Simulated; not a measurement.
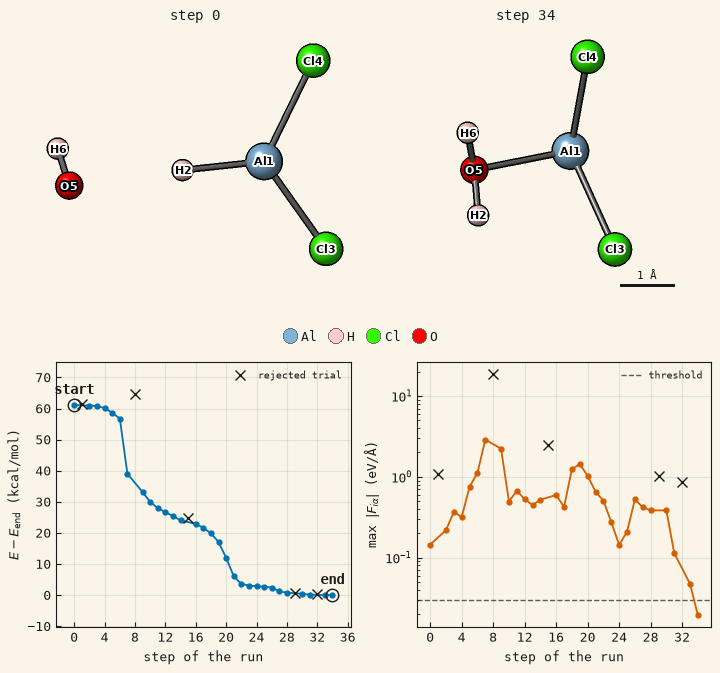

First and last geometry of a relaxation of AlH2OCl2 (multiplicity 2), with the history of the run. A ball-and-stick model, seen from a free direction.

The run was meant to prepare an end point of a later path (reaction) calculation, from a guessed geometry; whether the relaxed structure still is that end point isn't judged here.

All numbers below come from UKS PBE0/def2-SVP. (collinear spin; force threshold 0.03 eV/Å; at most 50 steps)

**Read the history and describe the run.**

It converged. The largest move after the best rigid fit is that of O5, 1.66 Å. Largest moves by element: O 1.66 Å, H 1.60 Å, Cl 1.09 Å, Al 0.92 Å. Near-neighbour distances that change, for instance: Al1–O5 3.771 → 2.018 Å, H2–O5 2.209 → 0.972 Å, Al1–H2 1.564 → 2.485 Å, Al1–Cl3 2.090 → 2.159 Å. New bonds form, among them: Al1–O5 (3.77 → 2.02 Å), H2–O5 (2.21 → 0.97 Å). Bonds break, among them: Al1–H2 (1.56 → 2.48 Å). Among the angles between lasting bonds that change: Cl3–Al1–Cl4 118.2° → 115.6°. After 29 accepted moves (34 points after the start) the energy has fallen by 61.1 kcal/mol. Largest force component: 0.15 eV/Å at the start, 0.019 eV/Å at the end. The line search rejected the trial steps at points 1, 8, 15, 29, 32 of the run, counted from 0.

```json
{"step": "0", "E − E(0), kcal/mol": "0.00", "largest force component, eV/Å": "0.1452", "note": ""}
{"step": "1", "E − E(0), kcal/mol": "0.29", "largest force component, eV/Å": "1.0878", "note": "rejected"}
{"step": "2", "E − E(0), kcal/mol": "-0.15", "largest force component, eV/Å": "0.2187", "note": ""}
{"step": "3", "E − E(0), kcal/mol": "-0.34", "largest force component, eV/Å": "0.3674", "note": ""}
{"step": "4", "E − E(0), kcal/mol": "-0.97", "largest force component, eV/Å": "0.3183", "note": ""}
{"step": "5", "E − E(0), kcal/mol": "-2.48", "largest force component, eV/Å": "0.7534", "note": ""}
{"step": "6", "E − E(0), kcal/mol": "-4.34", "largest force component, eV/Å": "1.1204", "note": ""}
{"step": "7", "E − E(0), kcal/mol": "-22.08", "largest force component, eV/Å": "2.8881", "note": ""}
{"step": "8", "E − E(0), kcal/mol": "3.57", "largest force component, eV/Å": "18.8113", "note": "rejected"}
{"step": "9", "E − E(0), kcal/mol": "-27.97", "largest force component, eV/Å": "2.2277", "note": ""}
{"step": "10", "E − E(0), kcal/mol": "-31.19", "largest force component, eV/Å": "0.4948", "note": ""}
{"step": "11", "E − E(0), kcal/mol": "-33.11", "largest force component, eV/Å": "0.6732", "note": ""}
{"step": "13", "E − E(0), kcal/mol": "-35.66", "largest force component, eV/Å": "0.4476", "note": ""}
{"step": "14", "E − E(0), kcal/mol": "-37.09", "largest force component, eV/Å": "0.5209", "note": ""}
{"step": "15", "E − E(0), kcal/mol": "-36.33", "largest force component, eV/Å": "2.4869", "note": "rejected"}
{"step": "16", "E − E(0), kcal/mol": "-38.17", "largest force component, eV/Å": "0.5961", "note": ""}
{"step": "18", "E − E(0), kcal/mol": "-41.29", "largest force component, eV/Å": "1.2466", "note": ""}
{"step": "19", "E − E(0), kcal/mol": "-43.99", "largest force component, eV/Å": "1.4309", "note": ""}
{"step": "20", "E − E(0), kcal/mol": "-49.15", "largest force component, eV/Å": "1.0272", "note": ""}
{"step": "21", "E − E(0), kcal/mol": "-55.03", "largest force component, eV/Å": "0.6537", "note": ""}
{"step": "23", "E − E(0), kcal/mol": "-58.03", "largest force component, eV/Å": "0.2754", "note": ""}
{"step": "24", "E − E(0), kcal/mol": "-58.25", "largest force component, eV/Å": "0.1434", "note": ""}
{"step": "25", "E − E(0), kcal/mol": "-58.38", "largest force component, eV/Å": "0.2091", "note": ""}
{"step": "26", "E − E(0), kcal/mol": "-58.68", "largest force component, eV/Å": "0.5245", "note": ""}
{"step": "28", "E − E(0), kcal/mol": "-60.32", "largest force component, eV/Å": "0.3839", "note": ""}
{"step": "29", "E − E(0), kcal/mol": "-60.31", "largest force component, eV/Å": "1.0376", "note": "rejected"}
{"step": "30", "E − E(0), kcal/mol": "-60.66", "largest force component, eV/Å": "0.3842", "note": ""}
{"step": "31", "E − E(0), kcal/mol": "-60.98", "largest force component, eV/Å": "0.1136", "note": ""}
{"step": "33", "E − E(0), kcal/mol": "-61.08", "largest force component, eV/Å": "0.0475", "note": ""}
{"step": "34", "E − E(0), kcal/mol": "-61.11", "largest force component, eV/Å": "0.0194", "note": ""}
```

Limits of the set-up: the start holds two separate molecules, 2.2 Å apart at their closest, whose relative position is a soft coordinate and is computed without a dispersion correction.

The PBE0/def2-SVP relaxation behind this (6 atoms in its input) needed 95 s of wall time on 2 threads of Arm Neoverse V1, with a peak memory of 0.24 GiB. The command was `dft run input.yaml --threads 2 --pin off --max-ram 3072MiB --backend cpu --events-out ev --progress --plain --runs-dir out`. The host was shared with other jobs. The program was a development build.
